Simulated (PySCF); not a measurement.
# Geometry relaxation of BSi2H6

System: BSi2H6, multiplicity 2.
Method: PBE0-D3(BJ)/def2-SVP geometry optimisation, gas phase (PySCF 2.14.0).

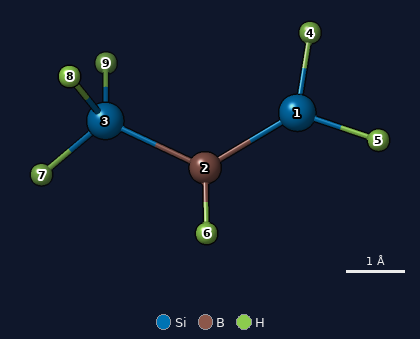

**Figure 1.** The structure as given in the input (ball-and-stick view, seen at a tilt; atoms are numbered from 1 in the order of the input). Bond lengths as drawn: B–H 1.19 Å, B–Si 1.86 to 1.95 Å and H–Si 1.45 to 1.51 Å.

Results in brief:

```json
{"quantity": "outcome", "value": "converged"}
{"quantity": "total energy", "value": "−606.874659 hartree"}
{"quantity": "⟨S²⟩", "value": "0.754"}
{"quantity": "dipole moment", "value": "1.67 D"}
{"quantity": "point group", "value": "Cs"}
{"quantity": "hardware", "value": "1 CPU thread, shared host"}
{"quantity": "wall time", "value": "37 s"}
{"quantity": "peak memory", "value": "0.41 GiB"}
```

Input file:
```
{"job": {"xc": "PBE0", "basis": "def2-SVP", "d3": "d3bj", "grid": 2, "kind": "geom", "shake": 0.01}, "charge": 0, "multiplicity": 2}
Si    -1.619753     0.805872     0.367256
B     -0.071574     0.519552    -0.623154
Si     1.262870    -0.808123    -0.107513
H     -2.062086     0.161434     1.588922
H     -2.739255     1.783604     0.108271
H      0.123651     1.175341    -1.594594
H      2.167117    -1.295632    -1.183324
H      2.255080    -0.326627     0.922655
H      0.728198    -2.038569     0.512931
```

The first line tells a small driver script what to run in PySCF; the rest is the geometry in Å.

Launch command:
```bash
OMP_NUM_THREADS=1 python <driver script> task.json out
```

What the program printed:
```
step   0  E = -606.86777741  max force = 0.025536
step   1  E = -606.87380895  max force = 0.005303
step   2  E = -606.87408042  max force = 0.001825
step   3  E = -606.87413422  max force = 0.000632
step   4  E = -606.87416833  max force = 0.000623
step   5  E = -606.87426713  max force = 0.001278
step   6  E = -606.87433804  max force = 0.001356
step   7  E = -606.87443742  max force = 0.001054
step   8  E = -606.87453697  max force = 0.000707
step   9  E = -606.87462142  max force = 0.000800
step  10  E = -606.87464875  max force = 0.000593
step  11  E = -606.87465946  max force = 0.000238
optimisation converged
```

Trajectory as extended XYZ (Å, eV, eV/Å), 12 frames, from step=0 to step=11:
```
9
Properties=species:S:1:pos:R:3:forces:R:3 step=0 energy=-16513.71335
Si   -1.6198    0.8059    0.3673   -1.3131   0.8639   0.0528
B    -0.0716    0.5195   -0.6231    0.4615   0.0436  -0.3941
Si    1.2629   -0.8081   -0.1075    1.0780  -0.5716   0.4190
H    -2.0621    0.1614    1.5889    0.0528  -0.6223   0.7229
H    -2.7393    1.7836    0.1083    0.3128  -0.0262  -0.2352
H     0.1236    1.1753   -1.5946   -0.0130   0.3288  -0.3764
H     2.1671   -1.2956   -1.1833   -0.0283   0.0309  -0.3645
H     2.2551   -0.3266    0.9227   -0.1914   0.2551   0.0059
H     0.7282   -2.0386    0.5129   -0.3593  -0.3022   0.1696
9
Properties=species:S:1:pos:R:3:forces:R:3 step=1 energy=-16513.87748
Si   -1.6459    0.8106    0.3746   -0.1067  -0.1246   0.2166
B    -0.0366    0.5273   -0.5987    0.2697   0.0120  -0.2727
Si    1.3205   -0.8429   -0.0496   -0.0671  -0.0091  -0.0014
H    -1.9981    0.0315    1.5961   -0.0729   0.0150   0.0261
H    -2.7045    1.7949    0.0440   -0.1334   0.1181  -0.0138
H     0.1564    1.2232   -1.5689    0.0095   0.0148   0.0089
H     2.1536   -1.3104   -1.2046    0.0020  -0.0277   0.0551
H     2.2387   -0.2236    0.9644    0.0404  -0.0226  -0.0045
H     0.6893   -2.0410    0.6006    0.0585   0.0240  -0.0142
9
Properties=species:S:1:pos:R:3:forces:R:3 step=2 energy=-16513.88487
Si   -1.6482    0.7986    0.3843   -0.0938   0.0622  -0.0172
B    -0.0295    0.5325   -0.6132    0.0589  -0.0513  -0.0119
Si    1.3246   -0.8415   -0.0539   -0.0171   0.0239  -0.0043
H    -2.0434    0.0303    1.6014    0.0343  -0.0211  -0.0147
H    -2.7050    1.8023    0.0561    0.0100  -0.0033   0.0100
H     0.1622    1.2350   -1.5791   -0.0239   0.0155   0.0315
H     2.1590   -1.3291   -1.1972    0.0094  -0.0215   0.0049
H     2.2540   -0.2252    0.9528    0.0155  -0.0034  -0.0078
H     0.6996   -2.0335    0.6067    0.0069  -0.0010   0.0095
9
Properties=species:S:1:pos:R:3:forces:R:3 step=3 energy=-16513.88633
Si   -1.6565    0.8043    0.3784    0.0029   0.0016  -0.0260
B    -0.0297    0.5334   -0.6133   -0.0094  -0.0130   0.0058
Si    1.3252   -0.8414   -0.0531   -0.0170   0.0185   0.0108
H    -2.0383    0.0137    1.5852   -0.0063   0.0014  -0.0045
H    -2.7137    1.8139    0.0650    0.0325  -0.0232   0.0106
H     0.1628    1.2403   -1.5748   -0.0012   0.0190   0.0090
H     2.1562   -1.3424   -1.1932   -0.0025  -0.0080  -0.0071
H     2.2637   -0.2239    0.9448    0.0051   0.0059  -0.0108
H     0.7037   -2.0284    0.6188   -0.0041  -0.0023   0.0121
9
Properties=species:S:1:pos:R:3:forces:R:3 step=4 energy=-16513.88726
Si   -1.6561    0.8009    0.3745    0.0320  -0.0251  -0.0200
B    -0.0276    0.5372   -0.6164   -0.0247  -0.0034   0.0123
Si    1.3226   -0.8391   -0.0515    0.0022   0.0009   0.0025
H    -2.0398   -0.0053    1.5700   -0.0106   0.0027   0.0010
H    -2.7085    1.8162    0.0742    0.0034   0.0013   0.0016
H     0.1656    1.2508   -1.5727    0.0093   0.0141   0.0072
H     2.1465   -1.3564   -1.1901   -0.0087  -0.0043  -0.0054
H     2.2707   -0.2173    0.9346    0.0019   0.0084  -0.0088
H     0.6997   -2.0173    0.6353   -0.0048   0.0055   0.0096
9
Properties=species:S:1:pos:R:3:forces:R:3 step=5 energy=-16513.88995
Si   -1.6587    0.7849    0.3597    0.0586  -0.0657  -0.0015
B    -0.0180    0.5498   -0.6171   -0.0616   0.0250   0.0196
Si    1.3188   -0.8324   -0.0466    0.0480  -0.0467  -0.0052
H    -2.0705   -0.0787    1.5043   -0.0096   0.0050   0.0119
H    -2.6887    1.8300    0.1035   -0.0441   0.0397  -0.0173
H     0.1822    1.2932   -1.5484    0.0411   0.0041  -0.0017
H     2.0978   -1.4171   -1.1857   -0.0260   0.0084  -0.0037
H     2.3145   -0.1916    0.8788   -0.0045   0.0111  -0.0043
H     0.6960   -1.9686    0.7095   -0.0019   0.0191   0.0020
9
Properties=species:S:1:pos:R:3:forces:R:3 step=6 energy=-16513.89188
Si   -1.6655    0.7712    0.3474    0.0427  -0.0654   0.0095
B    -0.0091    0.5602   -0.6065   -0.0697   0.0385   0.0089
Si    1.3201   -0.8292   -0.0418    0.0565  -0.0527   0.0014
H    -2.1104   -0.1327    1.4477   -0.0023   0.0056   0.0151
H    -2.6774    1.8394    0.1172   -0.0511   0.0423  -0.0231
H     0.2035    1.3294   -1.5139    0.0542  -0.0036  -0.0011
H     2.0443   -1.4676   -1.1887   -0.0289   0.0116  -0.0061
H     2.3627   -0.1749    0.8202   -0.0042   0.0057  -0.0021
H     0.7052   -1.9262    0.7762    0.0028   0.0180  -0.0025
9
Properties=species:S:1:pos:R:3:forces:R:3 step=7 energy=-16513.89458
Si   -1.6801    0.7538    0.3302   -0.0002  -0.0347   0.0168
B     0.0040    0.5761   -0.5780   -0.0542   0.0408  -0.0109
Si    1.3259   -0.8270   -0.0331    0.0416  -0.0246   0.0127
H    -2.1732   -0.1940    1.3718    0.0095   0.0056   0.0143
H    -2.6731    1.8454    0.1183   -0.0361   0.0201  -0.0222
H     0.2434    1.3797   -1.4488    0.0518  -0.0119   0.0043
H     1.9518   -1.5327   -1.1982   -0.0215   0.0077  -0.0092
H     2.4397   -0.1634    0.7260    0.0008  -0.0088   0.0002
H     0.7349   -1.8684    0.8697    0.0084   0.0058  -0.0059
9
Properties=species:S:1:pos:R:3:forces:R:3 step=8 energy=-16513.89729
Si   -1.6952    0.7444    0.3184   -0.0363   0.0060   0.0118
B     0.0139    0.5904   -0.5443   -0.0112   0.0252  -0.0199
Si    1.3335   -0.8264   -0.0246    0.0032   0.0163   0.0163
H    -2.2178   -0.2206    1.3297    0.0158   0.0050   0.0083
H    -2.6856    1.8391    0.0937   -0.0083  -0.0124  -0.0126
H     0.2829    1.4149   -1.3873    0.0265  -0.0115   0.0090
H     1.8681   -1.5692   -1.2115   -0.0064  -0.0013  -0.0098
H     2.5030   -0.1699    0.6512    0.0067  -0.0195  -0.0002
H     0.7705   -1.8331    0.9325    0.0102  -0.0078  -0.0028
9
Properties=species:S:1:pos:R:3:forces:R:3 step=9 energy=-16513.89959
Si   -1.7086    0.7412    0.3098   -0.0412   0.0319  -0.0035
B     0.0236    0.6082   -0.5094    0.0351  -0.0009  -0.0118
Si    1.3396   -0.8244   -0.0155   -0.0376   0.0411   0.0104
H    -2.2390   -0.2251    1.3158    0.0117   0.0042   0.0006
H    -2.7134    1.8169    0.0479    0.0166  -0.0343   0.0022
H     0.3228    1.4434   -1.3317   -0.0090  -0.0021   0.0086
H     1.7889   -1.5858   -1.2261    0.0084  -0.0087  -0.0071
H     2.5571   -0.1918    0.5931    0.0099  -0.0181  -0.0024
H     0.8024   -1.8131    0.9738    0.0062  -0.0132   0.0031
9
Properties=species:S:1:pos:R:3:forces:R:3 step=10 energy=-16513.90033
Si   -1.7110    0.7410    0.3057   -0.0164   0.0218  -0.0095
B     0.0302    0.6214   -0.4977    0.0305  -0.0101  -0.0011
Si    1.3385   -0.8210   -0.0107   -0.0274   0.0282   0.0023
H    -2.2317   -0.2252    1.3166    0.0030   0.0028  -0.0003
H    -2.7311    1.7964    0.0244    0.0127  -0.0231   0.0053
H     0.3392    1.4589   -1.3136   -0.0167   0.0035   0.0049
H     1.7548   -1.5903   -1.2289    0.0077  -0.0064  -0.0023
H     2.5770   -0.2079    0.5744    0.0070  -0.0103  -0.0023
H     0.8073   -1.8038    0.9878   -0.0003  -0.0063   0.0030
9
Properties=species:S:1:pos:R:3:forces:R:3 step=11 energy=-16513.90062
Si   -1.7099    0.7400    0.3025    0.0035   0.0044  -0.0063
B     0.0358    0.6316   -0.4937    0.0122  -0.0093   0.0036
Si    1.3364   -0.8172   -0.0078   -0.0036   0.0067  -0.0018
H    -2.2216   -0.2284    1.3156   -0.0020   0.0010   0.0004
H    -2.7414    1.7804    0.0133    0.0014  -0.0046   0.0021
H     0.3461    1.4713   -1.3063   -0.0120   0.0057   0.0009
H     1.7355   -1.5953   -1.2270    0.0021  -0.0014   0.0009
H     2.5880   -0.2191    0.5645    0.0022  -0.0033  -0.0010
H     0.8044   -1.7938    0.9968   -0.0039   0.0008   0.0012
```

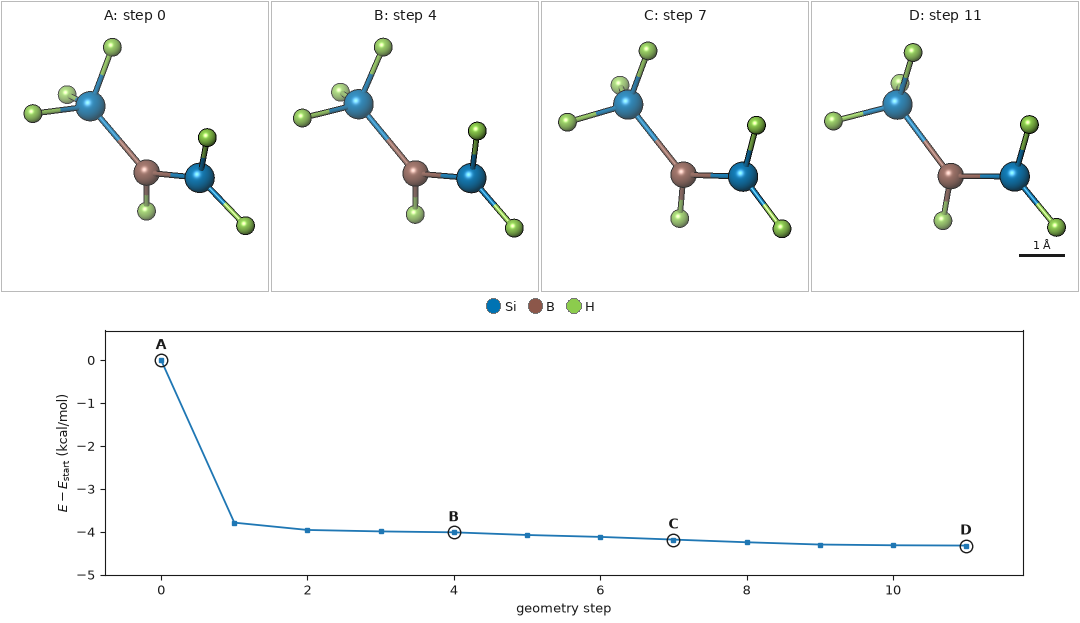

**Figure 2.** Frames of the relaxation (ball-and-stick view, seen at a tilt) above the curves, on which the letters mark them (steps are counted from 0).

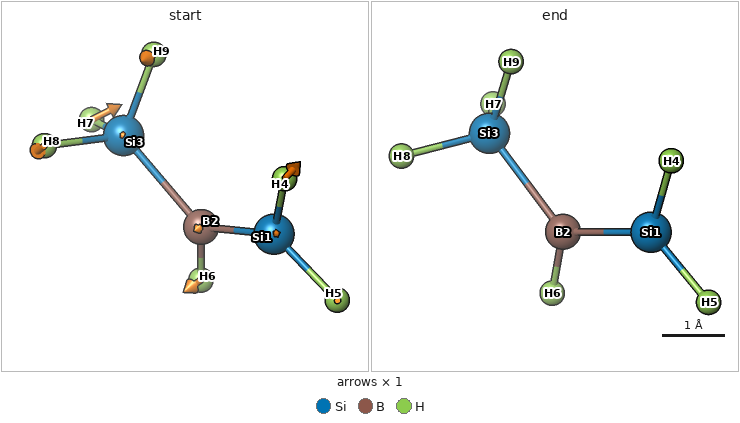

**Figure 3.** Before (left) and after (right) the relaxation, at one scale (ball-and-stick view, seen at a tilt). The orange arrows give the displacements, at true length. After 11 geometry steps the energy has fallen by 4.32 kcal/mol. Largest force component: 1.3 eV/Å at the start, 0.012 eV/Å at the end. The atom that moves furthest after the best rigid fit is H7 (0.57 Å). By element the largest moves are H 0.57 Å, B 0.18 Å, Si 0.13 Å. Distances before and after: Si1–B2 1.860 → 1.922 Å, B2–Si3 1.952 → 2.007 Å, Si1–H4 1.450 → 1.492 Å, B2–H6 1.188 → 1.209 Å. Among the angles that change: H4–Si1–H5 101.9° → 110.3°, B2–Si3–H7 116.6° → 110.5°, H7–Si3–H8 101.5° → 107.1°. (Atoms are counted from 1 in the order of the input.)

Hardware: one thread of Arm Neoverse V2. The machine was shared with other jobs.
